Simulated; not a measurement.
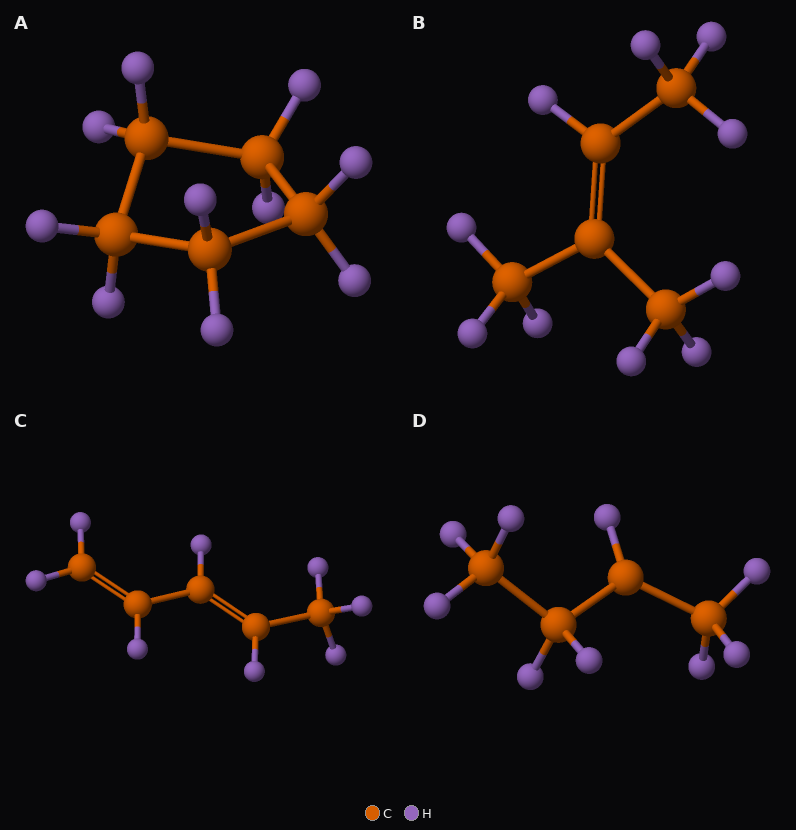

```sh
dft run in.yaml --threads 4 --pin off --events-out ev --progress --plain --max-ram 10444MiB
```

```yaml
crystal:
  periodic: [false, false, false]
  atoms:
    - {symbol: C, position_ang: [-0.797960, 0.942802, 0.318302]}
    - {symbol: C, position_ang: [-0.273054, -0.150192, 1.240502]}
    - {symbol: C, position_ang: [0.990131, -0.627751, 0.526394]}
    - {symbol: C, position_ang: [0.669744, -0.512822, -0.977901]}
    - {symbol: C, position_ang: [-0.610975, 0.342323, -1.074445]}
    - {symbol: H, position_ang: [-1.831541, 1.229580, 0.524754]}
    - {symbol: H, position_ang: [-0.180799, 1.841602, 0.428419]}
    - {symbol: H, position_ang: [-1.005068, -0.963710, 1.298176]}
    - {symbol: H, position_ang: [-0.084412, 0.192125, 2.260514]}
    - {symbol: H, position_ang: [1.822779, 0.033804, 0.783445]}
    - {symbol: H, position_ang: [1.286653, -1.637246, 0.818238]}
    - {symbol: H, position_ang: [0.514896, -1.495948, -1.427495]}
    - {symbol: H, position_ang: [1.499140, -0.052457, -1.518922]}
    - {symbol: H, position_ang: [-0.552824, 1.100801, -1.857687]}
    - {symbol: H, position_ang: [-1.468611, -0.293512, -1.313093]}
basis:
  gaussian: {orbitals: def2-TZVPP}
hamiltonian: {xc: {name: BHLYP}, dispersion: d4}
output: {orbitals: {seedname: orbitals}}
```

**Which picture belongs to the input above?**

A. The file holds C5H10, `C1CCCC1`.

Timing: 4 timed runs behind this (inputs of 13 to 15 atoms) needed 3.2 to 23 s of wall time each, on 4 threads of Arm Neoverse V1. The hosts were shared, so the times are rough. The program was a development build.
